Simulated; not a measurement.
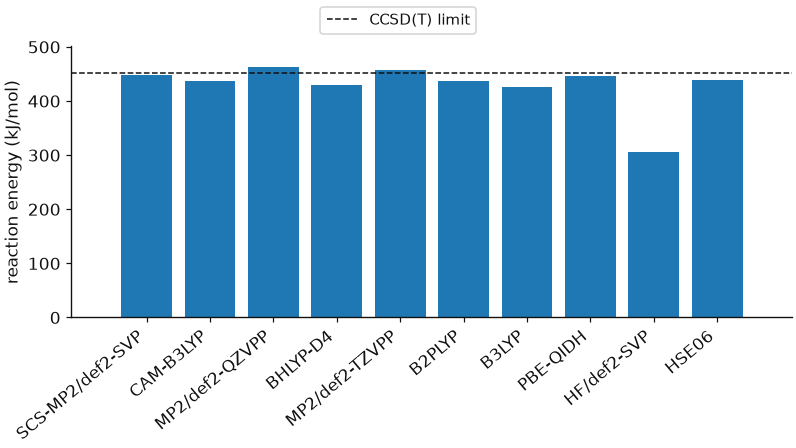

Electronic reaction energy of C₂H₆Cl₂Si (CC([SiH3])(Cl)Cl) → CH₄Cl₂Si ([SiH3]C(Cl)Cl) + CH₂ ([CH2]) [triplet] (SMILES in brackets) at several levels (functionals in def2-TZVPP unless a basis is named), isolated molecules at PBE0-D4 triple-zeta geometries, minima by their frequencies, no zero-point or thermal terms. The line is frozen-core CCSD(T) at the basis limit (MP2 extrapolated from triple and quadruple zeta, plus CCSD(T) less MP2 in a smaller set). B2PLYP and PBE-QIDH hold a correlation term that converges slowly with the basis, so part of the distance to the limit is basis error. No dispersion term is added to CAM-B3LYP, B2PLYP, B3LYP, PBE-QIDH and HSE06. The distance of SCS-MP2/def2-SVP, MP2/def2-QZVPP, MP2/def2-TZVPP and HF/def2-SVP to the limit includes basis error. The limit lies 11.8 kJ/mol from CCSD(T)/def2-TZVPP, so the line itself is uncertain by a part of that.

Question: What do zero-point energy and temperature add?

Answer: Zero-point change −27.2 kJ/mol; at 298.15 K and 1 bar the CCSD(T) limit plus thermal terms gives an enthalpy of reaction of 430.9 and a free energy of 380.0 kJ/mol (harmonic PBE0-D4 modes, ideal gas).

Question: Give the values.

Answer:
```csv
level,kJ/mol,less CCSD(T) limit
SCS-MP2/def2-SVP,448.8,−3.1
CAM-B3LYP,436.5,−15.4
MP2/def2-QZVPP,463.7,11.8
BHLYP-D4,429.5,−22.4
MP2/def2-TZVPP,457.0,5.2
B2PLYP,437.6,−14.3
B3LYP,425.5,−26.3
PBE-QIDH,446.4,−5.4
HF/def2-SVP,306.2,−145.7
HSE06,438.8,−13.1
CCSD(T) limit,451.9,0.0
```

Note: other spin states of the triplet species weren't compared here.
